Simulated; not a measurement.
# Molecular dynamics of C3H9ClGe (part 1 of 3)

System: C3H9ClGe.
Method: RHF/def2-SVP.

It belongs to a series of runs on one base structure; here: dynamics from the start.

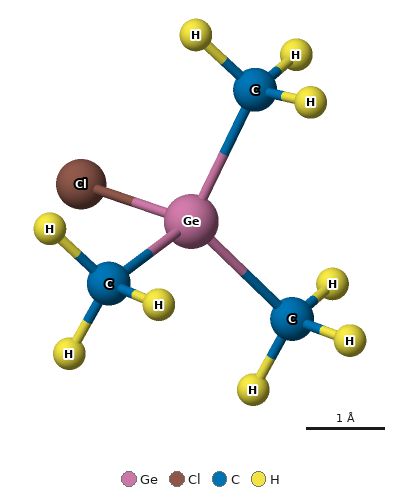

*The structure as given in the input (ball-and-stick view, seen at a tilt). Sticks mark near contacts.*

### Input file
```yaml
crystal:
  periodic: [false, false, false]
  atoms:
    - { symbol: Ge, position_ang: [0.006156, -0.035046, -0.099304] }
    - { symbol: Cl, position_ang: [0.037888, -0.234542, 2.091674] }
    - { symbol: C, position_ang: [1.870836, 0.044193, -0.669898] }
    - { symbol: H, position_ang: [2.401328, -0.860435, -0.370587] }
    - { symbol: H, position_ang: [1.931791, 0.137572, -1.756609] }
    - { symbol: H, position_ang: [2.373237, 0.901715, -0.220856] }
    - { symbol: C, position_ang: [-0.96119, 1.615574, -0.484855] }
    - { symbol: H, position_ang: [-1.979096, 1.562935, -0.096929] }
    - { symbol: H, position_ang: [-0.461761, 2.468922, -0.024769] }
    - { symbol: H, position_ang: [-1.010209, 1.783506, -1.563189] }
    - { symbol: C, position_ang: [-0.914983, -1.614428, -0.781205] }
    - { symbol: H, position_ang: [-1.928124, -1.669247, -0.380637] }
    - { symbol: H, position_ang: [-0.975345, -1.578412, -1.871592] }
    - { symbol: H, position_ang: [-0.382429, -2.522206, -0.494445] }
basis:
  gaussian: { orbitals: def2-SVP }
hamiltonian:
  xc: hf
md:
  timestep: 1.0
  n_steps: 100
  ensemble: nve
  temperature: 700.0
  initial_velocities: maxwell_boltzmann
  seed: 612963
  masses: [{ species: H, mass: 2.014 }]
```

Launch command:
```bash
dft run input.yaml --threads 2 --pin off --max-ram 3072MiB --backend cpu --events-out ev --progress --plain --runs-dir out
```

### The program's output
```
Engine: dft, x86_64-unknown-linux-gnu
Functional definition: HF
  exchange = exact_x
  correlation = 0
1483 factors; integrals over basis functions are off by at most 3.6e-4 eV
mean field evaluation 1: about -72196.6104 eV, gradient 3.3e1 eV
mean field evaluation 2: about -72196.6685 eV, gradient 3.3e1 eV
mean field evaluation 4: about -72199.7327 eV, gradient 3.5e0 eV
mean field evaluation 8: about -72199.7684 eV, gradient 8.9e-5 eV
mean field -72199.76844695 eV, -2653.2925516646 hartree, gradient 2.6e-5 eV, S^2 0.000000; 0 other end points of the search recorded, 0 dependent functions left out
the calculation of the forces begins
reference -72199.76844695 eV, -2653.2925516646 hartree; 38, 38 occupied and 99, 99 virtual orbitals, 1483 factors
md step     0: t =     0.00 fs  T =   700.0 K  F+E_penalty+E_count = -72199.76844695 eV  E_kin = 1.085784 eV  conserved = -72198.68266296 eV  (32 SCF iters)
these checks for a lower state are left out or cut short: starts, cluster_reference, orbital_swaps, neighbouring_geometries, increment
1483 factors; integrals over basis functions are off by at most 3.7e-4 eV
mean field evaluation 16: about -72199.6599 eV, gradient 1.9e-3 eV
mean field -72199.65994966 eV, -2653.2885644629 hartree, gradient 2.4e-5 eV, S^2 0.000000; 0 other end points of the search recorded, 0 dependent functions left out
the calculation of the forces begins
reference -72199.65994966 eV, -2653.2885644629 hartree; 38, 38 occupied and 99, 99 virtual orbitals, 1483 factors
md step     1: t =     1.00 fs  T =   631.7 K  F+E_penalty+E_count = -72199.65994966 eV  E_kin = 0.979820 eV  conserved = -72198.68013005 eV  (31 SCF iters)
[... from here on the SCF iterations and repeated set-up lines of each step are left out, up to the last step ...]
md step     2: t =     2.00 fs  T =   472.9 K  F+E_penalty+E_count = -72199.40019620 eV  E_kin = 0.733558 eV  conserved = -72198.66663789 eV  (32 SCF iters)
md step     3: t =     3.00 fs  T =   348.3 K  F+E_penalty+E_count = -72199.19589143 eV  E_kin = 0.540304 eV  conserved = -72198.65558727 eV  (31 SCF iters)
md step     4: t =     4.00 fs  T =   351.3 K  F+E_penalty+E_count = -72199.20629754 eV  E_kin = 0.544850 eV  conserved = -72198.66144790 eV  (32 SCF iters)
md step     5: t =     5.00 fs  T =   435.0 K  F+E_penalty+E_count = -72199.34947797 eV  E_kin = 0.674667 eV  conserved = -72198.67481092 eV  (32 SCF iters)
md step     6: t =     6.00 fs  T =   480.8 K  F+E_penalty+E_count = -72199.42570070 eV  E_kin = 0.745824 eV  conserved = -72198.67987665 eV  (32 SCF iters)
md step     7: t =     7.00 fs  T =   430.7 K  F+E_penalty+E_count = -72199.34349958 eV  E_kin = 0.668104 eV  conserved = -72198.67539545 eV  (32 SCF iters)
md step     8: t =     8.00 fs  T =   315.5 K  F+E_penalty+E_count = -72199.15694843 eV  E_kin = 0.489317 eV  conserved = -72198.66763185 eV  (31 SCF iters)
md step     9: t =     9.00 fs  T =   205.3 K  F+E_penalty+E_count = -72198.97997302 eV  E_kin = 0.318522 eV  conserved = -72198.66145089 eV  (32 SCF iters)
md step    10: t =    10.00 fs  T =   160.7 K  F+E_penalty+E_count = -72198.90827393 eV  E_kin = 0.249263 eV  conserved = -72198.65901071 eV  (32 SCF iters)
md step    11: t =    11.00 fs  T =   206.2 K  F+E_penalty+E_count = -72198.98069451 eV  E_kin = 0.319898 eV  conserved = -72198.66079689 eV  (32 SCF iters)
md step    12: t =    12.00 fs  T =   324.2 K  F+E_penalty+E_count = -72199.16913257 eV  E_kin = 0.502816 eV  conserved = -72198.66631610 eV  (31 SCF iters)
md step    13: t =    13.00 fs  T =   459.8 K  F+E_penalty+E_count = -72199.38716076 eV  E_kin = 0.713165 eV  conserved = -72198.67399582 eV  (31 SCF iters)
md step    14: t =    14.00 fs  T =   540.6 K  F+E_penalty+E_count = -72199.51867561 eV  E_kin = 0.838464 eV  conserved = -72198.68021120 eV  (32 SCF iters)
md step    15: t =    15.00 fs  T =   515.1 K  F+E_penalty+E_count = -72199.47819171 eV  E_kin = 0.798990 eV  conserved = -72198.67920131 eV  (32 SCF iters)
md step    16: t =    16.00 fs  T =   403.7 K  F+E_penalty+E_count = -72199.29476335 eV  E_kin = 0.626141 eV  conserved = -72198.66862259 eV  (32 SCF iters)
md step    17: t =    17.00 fs  T =   305.4 K  F+E_penalty+E_count = -72199.13210451 eV  E_kin = 0.473760 eV  conserved = -72198.65834495 eV  (32 SCF iters)
md step    18: t =    18.00 fs  T =   307.9 K  F+E_penalty+E_count = -72199.13908701 eV  E_kin = 0.477616 eV  conserved = -72198.66147090 eV  (32 SCF iters)
md step    19: t =    19.00 fs  T =   386.3 K  F+E_penalty+E_count = -72199.27211120 eV  E_kin = 0.599247 eV  conserved = -72198.67286433 eV  (32 SCF iters)
md step    20: t =    20.00 fs  T =   441.4 K  F+E_penalty+E_count = -72199.36297439 eV  E_kin = 0.684607 eV  conserved = -72198.67836767 eV  (34 SCF iters)
md step    21: t =    21.00 fs  T =   414.5 K  F+E_penalty+E_count = -72199.31793449 eV  E_kin = 0.643012 eV  conserved = -72198.67492262 eV  (31 SCF iters)
md step    22: t =    22.00 fs  T =   327.8 K  F+E_penalty+E_count = -72199.17632670 eV  E_kin = 0.508380 eV  conserved = -72198.66794646 eV  (32 SCF iters)
md step    23: t =    23.00 fs  T =   242.6 K  F+E_penalty+E_count = -72199.03880191 eV  E_kin = 0.376285 eV  conserved = -72198.66251736 eV  (32 SCF iters)
md step    24: t =    24.00 fs  T =   211.5 K  F+E_penalty+E_count = -72198.98865061 eV  E_kin = 0.328020 eV  conserved = -72198.66063012 eV  (32 SCF iters)
md step    25: t =    25.00 fs  T =   254.2 K  F+E_penalty+E_count = -72199.05637629 eV  E_kin = 0.394251 eV  conserved = -72198.66212493 eV  (33 SCF iters)
md step    26: t =    26.00 fs  T =   356.2 K  F+E_penalty+E_count = -72199.21873254 eV  E_kin = 0.552481 eV  conserved = -72198.66625171 eV  (32 SCF iters)
md step    27: t =    27.00 fs  T =   476.1 K  F+E_penalty+E_count = -72199.41051549 eV  E_kin = 0.738484 eV  conserved = -72198.67203189 eV  (32 SCF iters)
md step    28: t =    28.00 fs  T =   558.4 K  F+E_penalty+E_count = -72199.54332626 eV  E_kin = 0.866143 eV  conserved = -72198.67718334 eV  (32 SCF iters)
md step    29: t =    29.00 fs  T =   558.9 K  F+E_penalty+E_count = -72199.54453401 eV  E_kin = 0.866964 eV  conserved = -72198.67756955 eV  (32 SCF iters)
md step    30: t =    30.00 fs  T =   482.1 K  F+E_penalty+E_count = -72199.41852552 eV  E_kin = 0.747871 eV  conserved = -72198.67065493 eV  (32 SCF iters)
md step    31: t =    31.00 fs  T =   394.8 K  F+E_penalty+E_count = -72199.27461219 eV  E_kin = 0.612406 eV  conserved = -72198.66220654 eV  (32 SCF iters)
md step    32: t =    32.00 fs  T =   369.6 K  F+E_penalty+E_count = -72199.23610789 eV  E_kin = 0.573321 eV  conserved = -72198.66278716 eV  (32 SCF iters)
md step    33: t =    33.00 fs  T =   402.0 K  F+E_penalty+E_count = -72199.29504614 eV  E_kin = 0.623621 eV  conserved = -72198.67142556 eV  (32 SCF iters)
md step    34: t =    34.00 fs  T =   418.8 K  F+E_penalty+E_count = -72199.32628453 eV  E_kin = 0.649608 eV  conserved = -72198.67667626 eV  (32 SCF iters)
md step    35: t =    35.00 fs  T =   368.8 K  F+E_penalty+E_count = -72199.24592520 eV  E_kin = 0.572067 eV  conserved = -72198.67385790 eV  (31 SCF iters)
md step    36: t =    36.00 fs  T =   270.1 K  F+E_penalty+E_count = -72199.08646841 eV  E_kin = 0.418934 eV  conserved = -72198.66753412 eV  (32 SCF iters)
md step    37: t =    37.00 fs  T =   177.4 K  F+E_penalty+E_count = -72198.93819998 eV  E_kin = 0.275101 eV  conserved = -72198.66309854 eV  (33 SCF iters)
md step    38: t =    38.00 fs  T =   133.4 K  F+E_penalty+E_count = -72198.86898530 eV  E_kin = 0.206944 eV  conserved = -72198.66204142 eV  (33 SCF iters)
md step    39: t =    39.00 fs  T =   150.4 K  F+E_penalty+E_count = -72198.89662931 eV  E_kin = 0.233301 eV  conserved = -72198.66332881 eV  (33 SCF iters)
md step    40: t =    40.00 fs  T =   215.6 K  F+E_penalty+E_count = -72199.00053691 eV  E_kin = 0.334379 eV  conserved = -72198.66615770 eV  (33 SCF iters)
md step    41: t =    41.00 fs  T =   299.8 K  F+E_penalty+E_count = -72199.13512977 eV  E_kin = 0.465081 eV  conserved = -72198.67004851 eV  (33 SCF iters)
md step    42: t =    42.00 fs  T =   366.0 K  F+E_penalty+E_count = -72199.24107964 eV  E_kin = 0.567715 eV  conserved = -72198.67336468 eV  (35 SCF iters)
md step    43: t =    43.00 fs  T =   386.3 K  F+E_penalty+E_count = -72199.27249856 eV  E_kin = 0.599230 eV  conserved = -72198.67326830 eV  (33 SCF iters)
md step    44: t =    44.00 fs  T =   366.5 K  F+E_penalty+E_count = -72199.23729980 eV  E_kin = 0.568477 eV  conserved = -72198.66882302 eV  (32 SCF iters)
md step    45: t =    45.00 fs  T =   348.2 K  F+E_penalty+E_count = -72199.20463282 eV  E_kin = 0.540045 eV  conserved = -72198.66458801 eV  (32 SCF iters)
md step    46: t =    46.00 fs  T =   366.8 K  F+E_penalty+E_count = -72199.23560739 eV  E_kin = 0.568968 eV  conserved = -72198.66663943 eV  (31 SCF iters)
md step    47: t =    47.00 fs  T =   404.6 K  F+E_penalty+E_count = -72199.30047164 eV  E_kin = 0.627562 eV  conserved = -72198.67290995 eV  (32 SCF iters)
md step    48: t =    48.00 fs  T =   408.6 K  F+E_penalty+E_count = -72199.30909852 eV  E_kin = 0.633762 eV  conserved = -72198.67533645 eV  (32 SCF iters)
md step    49: t =    49.00 fs  T =   355.8 K  F+E_penalty+E_count = -72199.22332724 eV  E_kin = 0.551824 eV  conserved = -72198.67150284 eV  (33 SCF iters)
md step    50: t =    50.00 fs  T =   276.1 K  F+E_penalty+E_count = -72199.09463384 eV  E_kin = 0.428265 eV  conserved = -72198.66636856 eV  (33 SCF iters)
md step    51: t =    51.00 fs  T =   214.6 K  F+E_penalty+E_count = -72198.99717648 eV  E_kin = 0.332841 eV  conserved = -72198.66433544 eV  (33 SCF iters)
md step    52: t =    52.00 fs  T =   192.4 K  F+E_penalty+E_count = -72198.96323200 eV  E_kin = 0.298426 eV  conserved = -72198.66480595 eV  (33 SCF iters)
md step    53: t =    53.00 fs  T =   206.7 K  F+E_penalty+E_count = -72198.98640710 eV  E_kin = 0.320649 eV  conserved = -72198.66575848 eV  (33 SCF iters)
md step    54: t =    54.00 fs  T =   246.5 K  F+E_penalty+E_count = -72199.04941425 eV  E_kin = 0.382373 eV  conserved = -72198.66704128 eV  (33 SCF iters)
md step    55: t =    55.00 fs  T =   297.0 K  F+E_penalty+E_count = -72199.12978242 eV  E_kin = 0.460715 eV  conserved = -72198.66906756 eV  (33 SCF iters)
md step    56: t =    56.00 fs  T =   339.4 K  F+E_penalty+E_count = -72199.19732325 eV  E_kin = 0.526510 eV  conserved = -72198.67081302 eV  (32 SCF iters)
md step    57: t =    57.00 fs  T =   360.9 K  F+E_penalty+E_count = -72199.23009299 eV  E_kin = 0.559786 eV  conserved = -72198.67030724 eV  (32 SCF iters)
md step    58: t =    58.00 fs  T =   369.4 K  F+E_penalty+E_count = -72199.24061284 eV  E_kin = 0.573036 eV  conserved = -72198.66757692 eV  (33 SCF iters)
md step    59: t =    59.00 fs  T =   390.0 K  F+E_penalty+E_count = -72199.27113542 eV  E_kin = 0.604887 eV  conserved = -72198.66624798 eV  (32 SCF iters)
md step    60: t =    60.00 fs  T =   432.4 K  F+E_penalty+E_count = -72199.34021127 eV  E_kin = 0.670700 eV  conserved = -72198.66951120 eV  (34 SCF iters)
md step    61: t =    61.00 fs  T =   467.7 K  F+E_penalty+E_count = -72199.40004742 eV  E_kin = 0.725487 eV  conserved = -72198.67456072 eV  (33 SCF iters)
md step    62: t =    62.00 fs  T =   453.7 K  F+E_penalty+E_count = -72199.37872281 eV  E_kin = 0.703674 eV  conserved = -72198.67504855 eV  (31 SCF iters)
md step    63: t =    63.00 fs  T =   386.5 K  F+E_penalty+E_count = -72199.26937908 eV  E_kin = 0.599466 eV  conserved = -72198.66991325 eV  (33 SCF iters)
md step    64: t =    64.00 fs  T =   309.0 K  F+E_penalty+E_count = -72199.14450250 eV  E_kin = 0.479219 eV  conserved = -72198.66528346 eV  (34 SCF iters)
md step    65: t =    65.00 fs  T =   261.6 K  F+E_penalty+E_count = -72199.07116738 eV  E_kin = 0.405784 eV  conserved = -72198.66538379 eV  (33 SCF iters)
md step    66: t =    66.00 fs  T =   246.9 K  F+E_penalty+E_count = -72199.05034476 eV  E_kin = 0.382899 eV  conserved = -72198.66744528 eV  (34 SCF iters)
md step    67: t =    67.00 fs  T =   246.5 K  F+E_penalty+E_count = -72199.05065919 eV  E_kin = 0.382422 eV  conserved = -72198.66823761 eV  (33 SCF iters)
md step    68: t =    68.00 fs  T =   249.6 K  F+E_penalty+E_count = -72199.05526784 eV  E_kin = 0.387123 eV  conserved = -72198.66814497 eV  (33 SCF iters)
md step    69: t =    69.00 fs  T =   253.8 K  F+E_penalty+E_count = -72199.06192544 eV  E_kin = 0.393632 eV  conserved = -72198.66829389 eV  (33 SCF iters)
md step    70: t =    70.00 fs  T =   258.6 K  F+E_penalty+E_count = -72199.06927471 eV  E_kin = 0.401080 eV  conserved = -72198.66819463 eV  (34 SCF iters)
md step    71: t =    71.00 fs  T =   267.8 K  F+E_penalty+E_count = -72199.08242506 eV  E_kin = 0.415442 eV  conserved = -72198.66698315 eV  (33 SCF iters)
md step    72: t =    72.00 fs  T =   293.9 K  F+E_penalty+E_count = -72199.12175073 eV  E_kin = 0.455874 eV  conserved = -72198.66587708 eV  (33 SCF iters)
md step    73: t =    73.00 fs  T =   345.6 K  F+E_penalty+E_count = -72199.20336050 eV  E_kin = 0.536047 eV  conserved = -72198.66731366 eV  (33 SCF iters)
md step    74: t =    74.00 fs  T =   408.7 K  F+E_penalty+E_count = -72199.30520334 eV  E_kin = 0.633879 eV  conserved = -72198.67132441 eV  (32 SCF iters)
md step    75: t =    75.00 fs  T =   447.0 K  F+E_penalty+E_count = -72199.36808114 eV  E_kin = 0.693317 eV  conserved = -72198.67476381 eV  (32 SCF iters)
md step    76: t =    76.00 fs  T =   431.6 K  F+E_penalty+E_count = -72199.34330837 eV  E_kin = 0.669519 eV  conserved = -72198.67378978 eV  (32 SCF iters)
md step    77: t =    77.00 fs  T =   373.7 K  F+E_penalty+E_count = -72199.24807022 eV  E_kin = 0.579702 eV  conserved = -72198.66836796 eV  (31 SCF iters)
md step    78: t =    78.00 fs  T =   320.4 K  F+E_penalty+E_count = -72199.16149778 eV  E_kin = 0.497020 eV  conserved = -72198.66447780 eV  (32 SCF iters)
md step    79: t =    79.00 fs  T =   305.4 K  F+E_penalty+E_count = -72199.13982426 eV  E_kin = 0.473675 eV  conserved = -72198.66614945 eV  (33 SCF iters)
md step    80: t =    80.00 fs  T =   316.7 K  F+E_penalty+E_count = -72199.16057586 eV  E_kin = 0.491175 eV  conserved = -72198.66940094 eV  (33 SCF iters)
md step    81: t =    81.00 fs  T =   324.8 K  F+E_penalty+E_count = -72199.17393009 eV  E_kin = 0.503844 eV  conserved = -72198.67008651 eV  (33 SCF iters)
md step    82: t =    82.00 fs  T =   318.8 K  F+E_penalty+E_count = -72199.16345853 eV  E_kin = 0.494573 eV  conserved = -72198.66888578 eV  (33 SCF iters)
md step    83: t =    83.00 fs  T =   306.6 K  F+E_penalty+E_count = -72199.14314924 eV  E_kin = 0.475548 eV  conserved = -72198.66760171 eV  (33 SCF iters)
md step    84: t =    84.00 fs  T =   300.9 K  F+E_penalty+E_count = -72199.13313625 eV  E_kin = 0.466656 eV  conserved = -72198.66648004 eV  (33 SCF iters)
md step    85: t =    85.00 fs  T =   314.5 K  F+E_penalty+E_count = -72199.15316364 eV  E_kin = 0.487758 eV  conserved = -72198.66540598 eV  (34 SCF iters)
md step    86: t =    86.00 fs  T =   357.8 K  F+E_penalty+E_count = -72199.22057984 eV  E_kin = 0.555018 eV  conserved = -72198.66556144 eV  (31 SCF iters)
md step    87: t =    87.00 fs  T =   428.2 K  F+E_penalty+E_count = -72199.33240989 eV  E_kin = 0.664206 eV  conserved = -72198.66820430 eV  (32 SCF iters)
md step    88: t =    88.00 fs  T =   500.4 K  F+E_penalty+E_count = -72199.44863178 eV  E_kin = 0.776162 eV  conserved = -72198.67247016 eV  (31 SCF iters)
md step    89: t =    89.00 fs  T =   535.7 K  F+E_penalty+E_count = -72199.50641567 eV  E_kin = 0.830927 eV  conserved = -72198.67548855 eV  (32 SCF iters)
md step    90: t =    90.00 fs  T =   510.0 K  F+E_penalty+E_count = -72199.46487841 eV  E_kin = 0.791069 eV  conserved = -72198.67380940 eV  (31 SCF iters)
md step    91: t =    91.00 fs  T =   442.7 K  F+E_penalty+E_count = -72199.35420177 eV  E_kin = 0.686714 eV  conserved = -72198.66748751 eV  (32 SCF iters)
md step    92: t =    92.00 fs  T =   389.3 K  F+E_penalty+E_count = -72199.26735995 eV  E_kin = 0.603791 eV  conserved = -72198.66356916 eV  (32 SCF iters)
md step    93: t =    93.00 fs  T =   382.2 K  F+E_penalty+E_count = -72199.25978977 eV  E_kin = 0.592906 eV  conserved = -72198.66688351 eV  (32 SCF iters)
md step    94: t =    94.00 fs  T =   395.3 K  F+E_penalty+E_count = -72199.28482963 eV  E_kin = 0.613095 eV  conserved = -72198.67173439 eV  (31 SCF iters)
md step    95: t =    95.00 fs  T =   384.3 K  F+E_penalty+E_count = -72199.26851877 eV  E_kin = 0.596144 eV  conserved = -72198.67237498 eV  (32 SCF iters)
md step    96: t =    96.00 fs  T =   337.8 K  F+E_penalty+E_count = -72199.19378535 eV  E_kin = 0.524030 eV  conserved = -72198.66975576 eV  (32 SCF iters)
md step    97: t =    97.00 fs  T =   276.4 K  F+E_penalty+E_count = -72199.09540589 eV  E_kin = 0.428769 eV  conserved = -72198.66663705 eV  (33 SCF iters)
md step    98: t =    98.00 fs  T =   230.0 K  F+E_penalty+E_count = -72199.02111308 eV  E_kin = 0.356832 eV  conserved = -72198.66428061 eV  (33 SCF iters)
md step    99: t =    99.00 fs  T =   222.6 K  F+E_penalty+E_count = -72199.00870568 eV  E_kin = 0.345301 eV  conserved = -72198.66340456 eV  (33 SCF iters)
these checks for a lower state are left out or cut short: starts, cluster_reference, orbital_swaps, neighbouring_geometries, increment
1483 factors; integrals over basis functions are off by at most 5.5e-4 eV
mean field -72199.07176836 eV, -2653.2669491986 hartree, gradient 2.1e-5 eV, S^2 0.000000; 0 other end points of the search recorded, 0 dependent functions left out
the calculation of the forces begins
reference -72199.07176836 eV, -2653.2669491986 hartree; 38, 38 occupied and 99, 99 virtual orbitals, 1483 factors
1483 factors; integrals over basis functions are off by at most 5.5e-4 eV
mean field evaluation 768: about -72199.0680 eV, gradient 1.1e0 eV
mean field -72199.07176836 eV, -2653.2669491986 hartree, gradient 2.1e-5 eV, S^2 0.000000; 1 other end points of the search recorded, 0 dependent functions left out
the calculation of the forces begins
reference -72199.07176836 eV, -2653.2669491986 hartree; 38, 38 occupied and 99, 99 virtual orbitals, 1483 factors
md step   100: t =   100.00 fs  T =   262.2 K  F+E_penalty+E_count = -72199.07176836 eV  E_kin = 0.406710 eV  conserved = -72198.66505813 eV  (34 SCF iters)
```

Run time: a run of the calculation behind this (14 atoms in its input) took 4.3 min of wall time on 2 threads of Intel Xeon 6975P-C (Granite Rapids), with a peak memory of 0.42 GiB. The host was shared, so the time is rough. The program was a development build.
